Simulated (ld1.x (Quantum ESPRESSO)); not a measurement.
**A TM potential for Ni, from input to tests**

Task: generate the file, and judge it by its errors in other configurations, its logarithmic derivatives, its ghosts and its cutoff.

Program: ld1.x (Quantum ESPRESSO) 7.5. Reference atom: PBEsol, scalar-relativistic, spherical and spin-unpolarised. All values are calculated.

**1. The design**

The settings as typed:

* element: nickel (Ni, Z = 28)
* type: norm-conserving Troullier–Martins (Kleinman–Bylander form)
* frozen core: [Ar]
* valence charge: 10
* reference configuration: 3d8 4s1.75 4p0.25
* partial waves: 4p (bound): rc 3.50 bohr; 3d (bound): rc 1.10 bohr; 4s (bound): rc 2.15 bohr
* local potential: the s channel
* core correction: a·sin(br)/r model core inside 1.05 bohr

An earlier all-electron run gives the scale for the radii.

All-electron outer shells of the reference configuration (PBEsol, scalar-relativistic, ld1.x):

```
shell  level (eV)  outermost node (bohr)  outermost maximum (bohr)
   3s     -111.31                   0.30                      0.64
   3p      -71.79                   0.27                      0.65
   3d       -9.42                      –                      0.63
   4s       -6.01                   0.92                      2.21
   4p       -1.46                   1.00                      3.10
```

**2. Generation**

The input, Ni.in:

```
 &input
   title='Ni', zed=28., rel=1, dft='PBESOL', iswitch=3,
   config='[Ar] 3d8 4s1.75 4p0.25',
   nld=3, rlderiv=3.80, eminld=-3.0, emaxld=5.0, deld=0.02
 /
 &inputp
   pseudotype=2, tm=.true., lloc=0,
   nlcc=.true., rcore=1.05,
   file_pseudopw='Ni.UPF', file_wfcaegen='ae.wfc', file_wfcncgen='nc.wfc', file_beta='beta', file_chi='chi'
 /
3
4P  2  1   0.25   0.00  3.50  3.50  0.0
3D  3  2   8.00   0.00  1.10  1.10  0.0
4S  1  0   1.75   0.00  2.15  2.15  0.0
 &test
   configts(1)='3d8 4s1.75 4p0.25'
 /
```

On the command line:

```console
$ ld1.x < Ni.in > Ni.out
```

What the program wrote to Ni.out (without the banner and most projector matrices):

```text
     Program LD1 v.7.5
     --------------------------- All-electron run ----------------------------

     Ni
     scalar relativistic calculation

     atomic number is 28.00
     dft =PBESOL   lsd =0 sic =0 latt =0  beta=0.20 tr2=1.0E-14
     Exchange-correlation= PBESOL
                           (   1   4  10   8   0   0   0)
     mesh =1195 r(mesh) =  98.77016 a.u. xmin = -7.00 dx = 0.01250
     1 Ry =  13.60569312 eV, c = 137.03599908

     n l     nl                  e(Ry)          e(Ha)          e(eV)
     1 0     1S 1( 2.00)      -603.0474      -301.5237     -8204.8784
     2 0     2S 1( 2.00)       -72.1292       -36.0646      -981.3674
     2 1     2P 1( 6.00)       -62.0826       -31.0413      -844.6774
     3 0     3S 1( 2.00)        -8.1812        -4.0906      -111.3110
     3 1     3P 1( 6.00)        -5.2765        -2.6382       -71.7899
     3 2     3D 1( 8.00)        -0.6926        -0.3463        -9.4227
     4 0     4S 1( 1.75)        -0.4415        -0.2208        -6.0070
     4 1     4P 1( 0.25)        -0.1070        -0.0535        -1.4556

     final scf error:  3.3E-15 reached in  31 iterations

     Etot =   -3038.390406 Ry,   -1519.195203 Ha,  -41339.407457 eV

     Ekin =    3080.252162 Ry,    1540.126081 Ha,   41908.965662 eV
     Encl =   -7294.454588 Ry,   -3647.227294 Ha,  -99246.110624 eV
     Eh   =    1299.580207 Ry,     649.790104 Ha,   17681.689488 eV
     Exc  =    -123.768188 Ry,     -61.884094 Ha,   -1683.951984 eV

     normalization and overlap integrals

     s(1S/1S) =  1.000000  <r> =   0.0541  <r2> =    0.0039  r(max) =   0.0353
     s(2S/2S) =  1.000000  <r> =   0.2451  <r2> =    0.0709  r(max) =   0.2055
     s(2P/2P) =  1.000000  <r> =   0.2154  <r2> =    0.0570  r(max) =   0.1641
     s(3S/3S) =  1.000000  <r> =   0.7407  <r2> =    0.6340  r(max) =   0.6410
     s(3P/3P) =  1.000000  <r> =   0.7790  <r2> =    0.7171  r(max) =   0.6491
     s(3D/3D) =  1.000000  <r> =   1.0084  <r2> =    1.3780  r(max) =   0.6252
     s(4S/4S) =  1.000000  <r> =   2.7726  <r2> =    8.9840  r(max) =   2.2096
     s(4P/4P) =  1.000000  <r> =   4.2637  <r2> =   22.2581  r(max) =   3.0966

     ------------------------ End of All-electron run ------------------------

     --------------------- Generating NC pseudopotential ---------------------

      Generating local pot.: lloc=0, matching radius rcloc =   2.1500

      Computing core charge for nlcc:

       r > 1.06 : true rho core
       r < 1.06 : rho core = a sin(br)/r    a=   9.35  b=   2.47

      Integrated core pseudo-charge :   5.53

      Wfc   4P  rcut= 3.465  Using Troullier-Martins method

      Wfc   3D  rcut= 1.097  Using Troullier-Martins method

     ------------------- End of pseudopotential generation -------------------

     [... the all-electron block is printed once more ...]


     Computing logarithmic derivative in   3.80595
     Computing logarithmic derivative in   3.80595
     Computing the partial wave expansion
       no projector for channel:   0
     R is outside the sphere for l=    1 j= 0.00
     R is outside the sphere for l=    2 j= 0.00

     ---------------------- Testing the pseudopotential ----------------------

     Ni
     scalar relativistic calculation

     atomic number is 28.00   valence charge is 10.00
     dft =PBESOL   lsd =0 sic =0 latt =0  beta=0.20 tr2=1.0E-14
     mesh =1195 r(mesh) =  98.77016 xmin = -7.00 dx = 0.01250

     n l     nl             e AE (Ry)        e PS (Ry)    De AE-PS (Ry)
     3 2     3D   1( 8.00)       -0.69256       -0.69256        0.00001
     1 0     4S   1( 1.75)       -0.44151       -0.44151        0.00000
     2 1     4P   1( 0.25)       -0.10698       -0.10699        0.00000

     eps = 4.0E-15  iter = 11

     Etot =   -3038.390406 Ry,   -1519.195203 Ha,  -41339.407457 eV
     Etotps =   -85.097240 Ry,     -42.548620 Ha,   -1157.806928 eV

     Ekin =     124.526537 Ry,      62.263269 Ha,    1694.269855 eV
     Encl =    -116.178959 Ry,     -58.089480 Ha,   -1580.695270 eV
     Ehrt =      72.994306 Ry,      36.497153 Ha,     993.138131 eV
     Ecxc =     -24.688911 Ry,     -12.344456 Ha,    -335.909753 eV
     (Ecc =      -7.984066 Ry,      -3.992033 Ha,    -108.628751 eV)
     Epseu=    -141.750213 Ry,     -70.875106 Ha,   -1928.609892 eV

     ---------------------- End of pseudopotential test ----------------------
```

Run time: 1.4 s. Hardware: 1 thread of Neoverse-V1, shared host. (Generation and the later configuration tests together.)

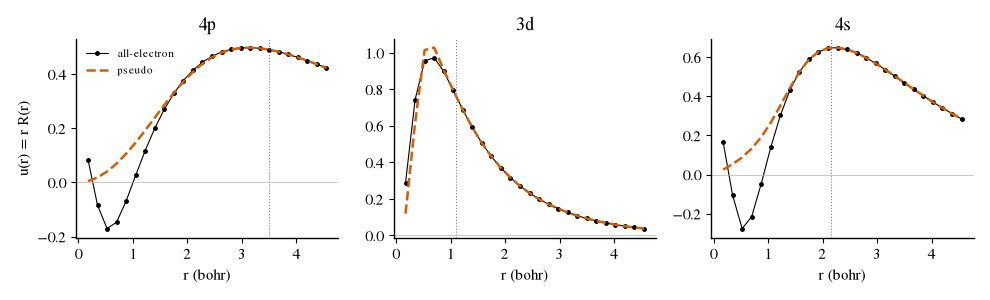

Bound waves of the atom and their pseudo partners (4p, 3d, 4s), with the matching radii dotted. The curves join 26 sampled radii, too few to resolve the innermost nodes.

**3. Transferability test**

The input, Ni.test.in:

```
 &input
   title='Ni', zed=28., rel=1, dft='PBESOL', iswitch=2,
   config='[Ar] 3d8 4s1.75 4p0.25'
 /
 &test
   file_pseudo='Ni.UPF', nconf=8,
   configts(1)='3d8 4s1.75 4p0.25',
   configts(2)='3d8 4s2 4p0',
   configts(3)='3d8 4s1 4p0',
   configts(4)='3d8 4s0 4p0',
   configts(5)='3d9 4s0 4p0',
   configts(6)='3d7 4s2 4p1',
   configts(7)='3d7 4s2 4p0',
   configts(8)='3d6 4s0 4p0'
 /
```

On the command line:

```console
$ ld1.x < Ni.test.in > Ni.test.out
```

Ni.test.out, the pseudopotential blocks, each with the warnings that came before it:

```text
     ---------------------- Testing the pseudopotential ----------------------

     Ni
     scalar relativistic calculation

     atomic number is 28.00   valence charge is 10.00
     dft =PBESOL   lsd =0 sic =0 latt =0  beta=0.20 tr2=1.0E-14
     mesh =1195 r(mesh) =  98.77016 xmin = -7.00 dx = 0.01250

     n l     nl             e AE (Ry)        e PS (Ry)    De AE-PS (Ry)
     3 2     3D   1( 8.00)       -0.69256       -0.69256        0.00001
     1 0     4S   1( 1.75)       -0.44151       -0.44151        0.00000
     2 1     4P   1( 0.25)       -0.10698       -0.10699        0.00000

     eps = 9.4E-15  iter = 10

     Etot =   -3038.390406 Ry,   -1519.195203 Ha,  -41339.407457 eV
     Etotps =   -85.097240 Ry,     -42.548620 Ha,   -1157.806933 eV

     Ekin =     124.526537 Ry,      62.263268 Ha,    1694.269844 eV
     Encl =    -116.178960 Ry,     -58.089480 Ha,   -1580.695272 eV
     Ehrt =      72.994306 Ry,      36.497153 Ha,     993.138132 eV
     Ecxc =     -24.688911 Ry,     -12.344456 Ha,    -335.909752 eV
     (Ecc =      -7.984066 Ry,      -3.992033 Ha,    -108.628751 eV)
     Epseu=    -141.750212 Ry,     -70.875106 Ha,   -1928.609885 eV

     ---------------------- End of pseudopotential test ----------------------

     ---------------------- Testing the pseudopotential ----------------------

     Ni
     [...]
     n l     nl             e AE (Ry)        e PS (Ry)    De AE-PS (Ry)
     3 2     3D   1( 8.00)       -0.65417       -0.65489        0.00072
     1 0     4S   1( 2.00)       -0.41616       -0.41610       -0.00005
     2 1     4P   1( 0.00)       -0.08762       -0.08756       -0.00006

     eps = 2.8E-15  iter = 10

     Etot =   -3038.473244 Ry,   -1519.236622 Ha,  -41340.534517 eV
     Etotps =   -85.180084 Ry,     -42.590042 Ha,   -1158.934086 eV
     dEtot_ae =      -0.082837 Ry
     dEtot_ps =      -0.082844 Ry,   Delta E=       0.000007 Ry

     [...]
     ---------------------- End of pseudopotential test ----------------------

     ---------------------- Testing the pseudopotential ----------------------

     Ni
     [...]
     n l     nl             e AE (Ry)        e PS (Ry)    De AE-PS (Ry)
     3 2     3D   1( 8.00)       -1.31961       -1.31500       -0.00461
     1 0     4S   1( 1.00)       -0.96845       -0.96981        0.00136
     2 1     4P   1( 0.00)       -0.55314       -0.55453        0.00139

     eps = 4.4E-16  iter =  9

     Etot =   -3037.787020 Ry,   -1518.893510 Ha,  -41331.197968 eV
     Etotps =   -84.493301 Ry,     -42.246650 Ha,   -1149.589919 eV
     dEtot_ae =       0.603386 Ry
     dEtot_ps =       0.603939 Ry,   Delta E=      -0.000553 Ry

     [...]
     ---------------------- End of pseudopotential test ----------------------

     ---------------------- Testing the pseudopotential ----------------------

     Ni
     [...]
     n l     nl             e AE (Ry)        e PS (Ry)    De AE-PS (Ry)
     3 2     3D   1( 8.00)       -2.08291       -2.07390       -0.00901  !
     1 0     4S   1( 0.00)       -1.57641       -1.58220        0.00579  !
     2 1     4P   1( 0.00)       -1.08772       -1.09470        0.00698  !

     eps = 5.0E-15  iter = 10

     Etot =   -3036.518386 Ry,   -1518.259193 Ha,  -41313.937317 eV
     Etotps =   -83.221326 Ry,     -41.610663 Ha,   -1132.283829 eV
     dEtot_ae =       1.872021 Ry
     dEtot_ps =       1.875914 Ry,   Delta E=      -0.003893 Ry

     [...]
     ---------------------- End of pseudopotential test ----------------------

     ---------------------- Testing the pseudopotential ----------------------

     Ni
     [...]
     n l     nl             e AE (Ry)        e PS (Ry)    De AE-PS (Ry)
     3 2     3D   1( 9.00)       -0.95142       -0.91675       -0.03467  !
     1 0     4S   1( 0.00)       -0.83906       -0.85329        0.01423  !
     2 1     4P   1( 0.00)       -0.46406       -0.47464        0.01058  !

     eps = 1.8E-15  iter =  9

     Etot =   -3038.012846 Ry,   -1519.006423 Ha,  -41334.270486 eV
     Etotps =   -84.688591 Ry,     -42.344295 Ha,   -1152.246975 eV
     dEtot_ae =       0.377560 Ry
     dEtot_ps =       0.408649 Ry,   Delta E=      -0.031089 Ry

     [...]
     ---------------------- End of pseudopotential test ----------------------

     ---------------------- Testing the pseudopotential ----------------------

     Ni
     [...]
     n l     nl             e AE (Ry)        e PS (Ry)    De AE-PS (Ry)
     3 2     3D   1( 7.00)       -1.19199       -1.26451        0.07253  !
     1 0     4S   1( 2.00)       -0.59447       -0.59181       -0.00266
     2 1     4P   1( 1.00)       -0.19200       -0.19021       -0.00179

     eps = 1.3E-15  iter = 20

     Etot =   -3037.695744 Ry,   -1518.847872 Ha,  -41329.956093 eV
     Etotps =   -84.368913 Ry,     -42.184457 Ha,   -1147.897545 eV
     dEtot_ae =       0.694662 Ry
     dEtot_ps =       0.728327 Ry,   Delta E=      -0.033664 Ry

     [...]
     ---------------------- End of pseudopotential test ----------------------

     ---------------------- Testing the pseudopotential ----------------------

     Ni
     [...]
     n l     nl             e AE (Ry)        e PS (Ry)    De AE-PS (Ry)
     3 2     3D   1( 7.00)       -1.76634       -1.83453        0.06819  !
     1 0     4S   1( 2.00)       -1.10409       -1.10048       -0.00362
     2 1     4P   1( 0.00)       -0.64347       -0.64015       -0.00331

     eps = 2.9E-15  iter = 22

     Etot =   -3037.286252 Ry,   -1518.643126 Ha,  -41324.384667 eV
     Etotps =   -83.962104 Ry,     -41.981052 Ha,   -1142.362615 eV
     dEtot_ae =       1.104155 Ry
     dEtot_ps =       1.135136 Ry,   Delta E=      -0.030982 Ry

     [...]
     ---------------------- End of pseudopotential test ----------------------

     Warning: n=3, l=2 expected 0 nodes, found 1
     ---------------------- Testing the pseudopotential ----------------------

     Ni
     [...]
     n l     nl             e AE (Ry)        e PS (Ry)    De AE-PS (Ry)
     3 2     3D   1( 6.00)       -5.02992       -5.23015        0.20022  !
     1 0     4S   1( 0.00)       -3.40905       -3.44833        0.03928  !
     2 1     4P   1( 0.00)       -2.72761       -2.74471        0.01710  !

     eps = 8.8E-15  iter =  9

     Etot =   -3029.539189 Ry,   -1514.769595 Ha,  -41218.980514 eV
     Etotps =   -76.074354 Ry,     -38.037177 Ha,   -1035.044311 eV
     dEtot_ae =       8.851217 Ry
     dEtot_ps =       9.022886 Ry,   Delta E=      -0.171669 Ry

     [...]
     ---------------------- End of pseudopotential test ----------------------
```

Excitation and ionisation energies from 3d8 4s1.75 4p0.25, with the error of the potential. A star marks tests that logged a warning.

```csv
valence configuration,charge,ΔE all-electron (eV),error AE − PS (meV)
3d8 4s2 4p0,0,-1.127,+0.1
3d8 4s1 4p0,+1,8.209,-7.5
3d8 4s0 4p0,+2,25.470,-53
3d9 4s0 4p0,+1,5.137,-423
3d7 4s2 4p1,0,9.451,-458
3d7 4s2 4p0,+1,15.023,-422
3d6 4s0 4p0 *,+4,120.427,-2336
```

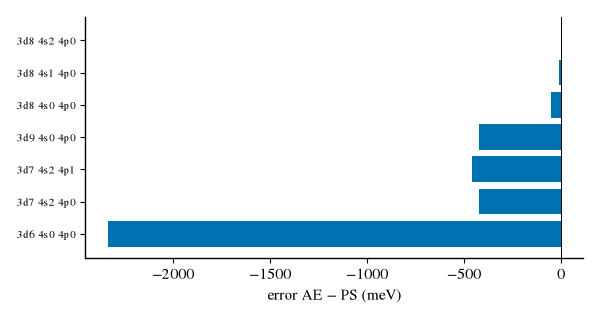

Error of the potential in each test configuration.

**4. Scattering by logarithmic derivatives**

Taken from the files of the generation run. The phase is arctan(r·u′/u) with u = r·R, unwrapped, with energies in Ry. A pole is an energy at which the radial function vanishes at the test radius. The pseudo phase is shifted by a multiple of π to meet the all-electron one at the reference energy. Levels narrower than the energy grid can be missing from the poles. The last column is the largest difference on the grid between −1 and +1 Ry.

| channel | radius (bohr) | reference (Ry) | poles AE | poles PS | window around the reference with phases within 0.05 rad (Ry) | largest difference near zero (rad) |
| --- | --- | --- | --- | --- | --- | --- |
| s | 3.81 | -0.44 | -0.14, 2.99 | -0.15, 2.82 | below 1.0 | 0.021 |
| p | 3.81 | -0.11 | 0.48, 3.70 | 0.48, 3.73 | below 1.6 | 0.003 |
| d | 3.81 | -0.69 | -0.68, 1.60, 4.99 | -0.68, 1.77 | below 0.3 | 0.166 |

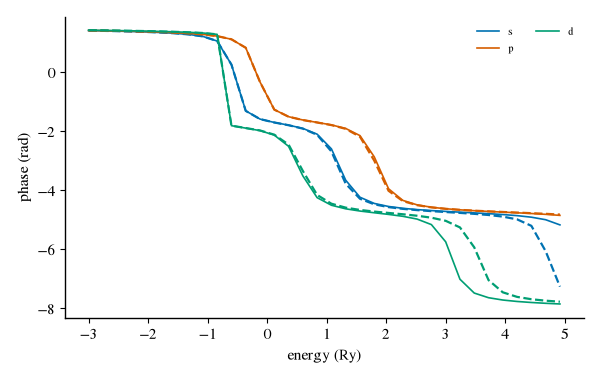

All-electron (solid) and pseudo (dashed) phases against energy.

**5. Cutoff and ghost test in a Bessel basis**

This step uses the generator's waves and projectors in a separate script. Basis: spherical Bessel functions vanishing at 20 bohr, q² up to the cutoff; potential fixed at the reference.

All-electron valence levels (Ry): 4p -0.1070, 3d -0.6926, 4s -0.4415. The lowest levels of each channel (Ry) by cutoff; the last column sums, over occupied levels, occupation times the distance from the level at 400 Ry. A positive value at high cutoff is not a bound level.

| cutoff (Ry) | p #1 | d #1 | s #1 | f #1 | Σ f·Δε (mRy) |
| --- | --- | --- | --- | --- | --- |
| 8 | -0.1069 | 0.0489 | -0.4360 | 0.0997 | 5941.3 |
| 18 | -0.1070 | 0.0489 | -0.4398 | 0.0997 | 5934.5 |
| 35 | -0.1070 | 0.0488 | -0.4414 | 0.0997 | 5931.1 |
| 55 | -0.1070 | 0.0484 | -0.4415 | 0.0997 | 5927.7 |
| 90 | -0.1070 | -0.2069 | -0.4415 | 0.0997 | 3885.1 |
| 140 | -0.1070 | -0.6659 | -0.4415 | 0.0997 | 213.5 |
| 180 | -0.1070 | -0.6915 | -0.4415 | 0.0997 | 8.6 |
| 230 | -0.1070 | -0.6923 | -0.4415 | 0.0997 | 2.2 |
| 300 | -0.1070 | -0.6924 | -0.4415 | 0.0997 | 0.9 |
| 400 | -0.1070 | -0.6925 | -0.4415 | 0.0997 | 0.0 |

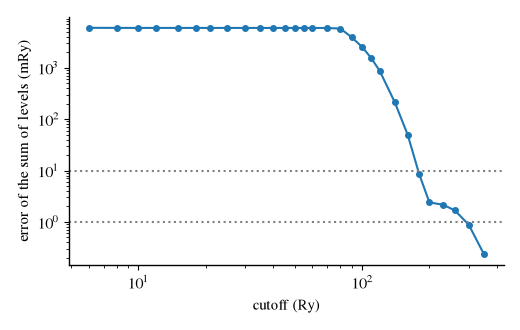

Occupation-weighted error of the valence levels against the cutoff; the dotted lines mark 10 and 1 mRy.

The sum stays within 10 mRy from 180 Ry and within 1 mRy from 300 Ry. The sum leaves out empty levels, which can need more. Ghost test: no level below the all-electron spectrum of its channel (p, d, s, f tested).

**6. Outcome**

```
                                                quantity                                                    value
               cutoffs for 10 and 1 mRy, occupied levels                                        180 Ry and 300 Ry
                                            bound ghosts                                               none found
                            largest test error (AE − PS)  -2336 meV, for 3d6 4s0 4p0 (this test logged a warning)
largest phase difference near zero energy, channels read                                                0.166 rad
```

What this shows: By total energies transferability is poor: the largest error is 2336 meV on 120.4 eV, for 3d6 4s0 4p0. That test lies far up in energy; among those under 40 eV, nearer to bonding, the largest error is 458 meV. It counts as very hard, with 180 Ry needed at the looser tolerance. The slowest occupied level is 3d: taken alone it needs 200 Ry to come within 1 mRy, against 21 Ry for 4s. The Bessel-basis test finds no level below the valence levels. Near zero energy the largest phase difference among the channels read is 0.17 rad, in the d channel. These are tests on the free atom; a crystal test is still owed.
